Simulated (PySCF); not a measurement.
# F4H6N2Sn (SMILES [NH3]->[Sn](<-[NH3])([F])([F])([F])[F]): what the fields show

Input

```
{"job": {"kind": "uv", "xc": "wB97X-D", "basis": "def2-SVPD", "ip": true, "nstates": 10}, "charge": 0, "multiplicity": 1}
Sn     0.002946    -0.010012     0.001745
N     -0.045286    -0.027762     2.237502
H     -0.464282     0.829249     2.598318
H      0.935666    -0.072817     2.519260
H     -0.541770    -0.842774     2.596939
N      0.049396     0.021998    -2.233989
H      0.530320     0.852015    -2.580339
H     -0.932259     0.053833    -2.515582
H      0.483850    -0.821022    -2.609228
F      1.953693    -0.047673     0.154310
F     -1.948494     0.032032    -0.136592
F      0.042609     1.944153     0.020330
F     -0.035779    -1.963329    -0.030496
```

Command:

```sh
OMP_NUM_THREADS=1 python probes_run.py task.json out
```

Geometry: PBE0-D3(BJ)/def2-SVP; core potentials replace the inner electrons of Sn.

Level of theory: wB97X-D/def2-SVPD, SCF density, gas phase, scalar-relativistic core potentials on the heavy atoms in PySCF 2.14.0.

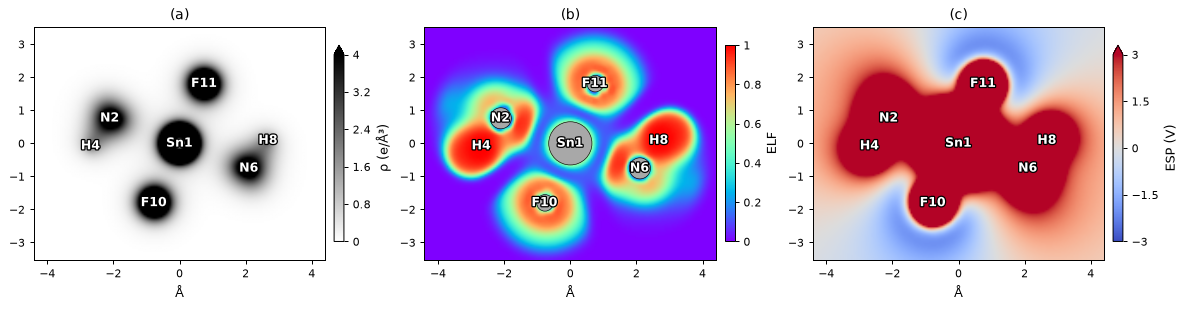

Figure 1. (a) electron density; (b) ELF; (c) molecular electrostatic potential on the plane of atoms N6, Sn1 and F11. Grey discs cover the atomic cores in the ELF map.

Q: Interpret the plot.

A: The section cuts through Sn, N, H and F sites.
Sn–F (1.96 Å): the density is about 0.7 e/Å³ at the midpoint; the ELF peaks at about 0.80 in the valence shell of F, 0.5 Å from its nucleus, and drops to about 0.10 between the two atoms.
Sn–N (2.24 Å): the density is about 0.47 e/Å³ at the midpoint; the ELF peaks at about 0.95 in the valence shell of N, 0.6 Å from its nucleus, and drops to about 0.10 between the two atoms.
N–H (1.02 Å): ρ is about 2.8 e/Å³ halfway; the ELF climbs to about 1 towards the hydrogen, as it does in any bond to H; a covalent bond by its length.
The ELF also peaks beside F10 and F11, away from the bonds: lone-pair regions.
In this plane, outside the dense part of the molecule, the potential is most negative (−2.0 V) near F10 and F11.

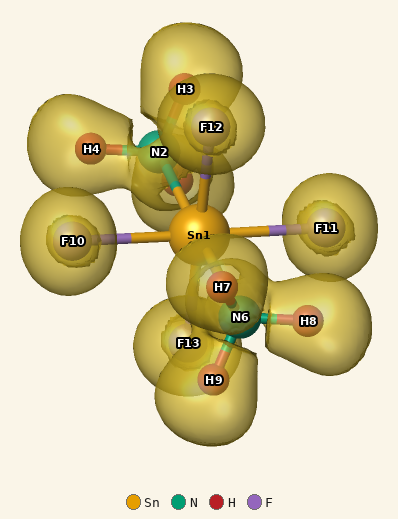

Figure 2. Isosurface of the ELF at 0.75 (yellow), seen at an oblique angle. Only the valence region is drawn (cores and ρ < 0.01 e/Å³ removed).

Q: Describe the localisation domains.

A: At this value the surface marks out four regions wrapped around F (the valence shell of each) and two joined regions spread over several atoms (H, N), in which their bonds and any lone pairs are merged.


Sn–F (1.95 Å): the ELF peaks at about 0.85 in the valence shell of F, 0.6 Å from its nucleus, and drops to about 0.10 between the two atoms.

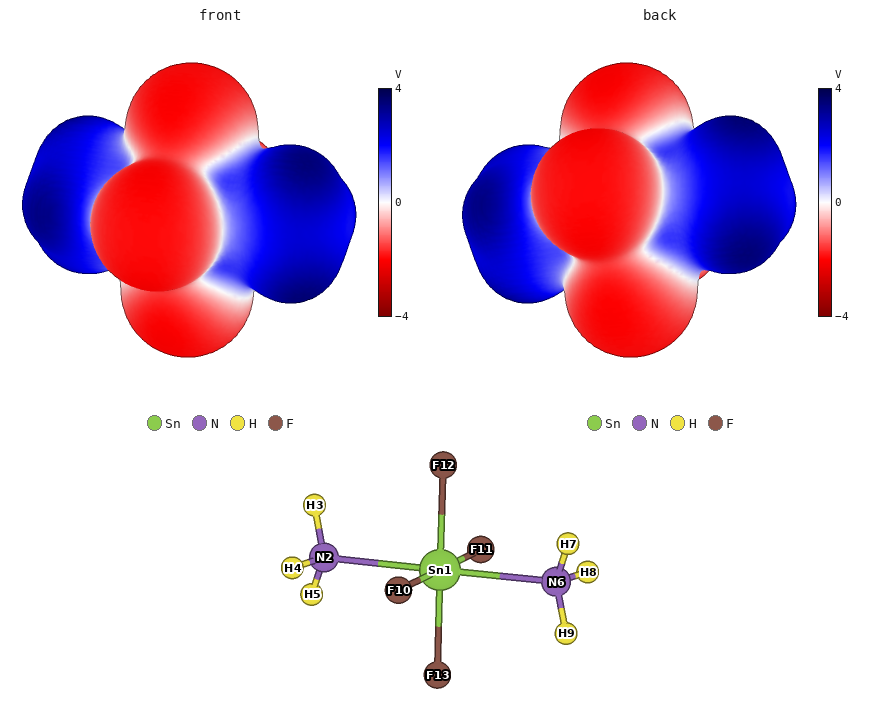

Figure 3. The molecular electrostatic potential painted on the density surface at 0.004 e/bohr³, seen from the front and from behind; the colour scale runs from red (negative) to blue (positive). The bare structure is drawn below in the same view.

Q: Which sites attract a positive test charge, and which a negative one?

A: A positive charge is drawn to the negative regions and a negative charge to the positive ones. The most negative region (about −2.0 V, or −46 kcal/mol for a unit charge) lies over F10, F11, F12 and F13, the most positive (about +3.5 V, or +81 kcal/mol for a unit charge) over H3, H5, H7 and H9.

The TDDFT wB97X-D/def2-SVPD run behind this (13 atoms in its input) took 7.9 min on one thread of AMD EPYC, with a peak memory of 1.2 GiB. The host was shared with other jobs.
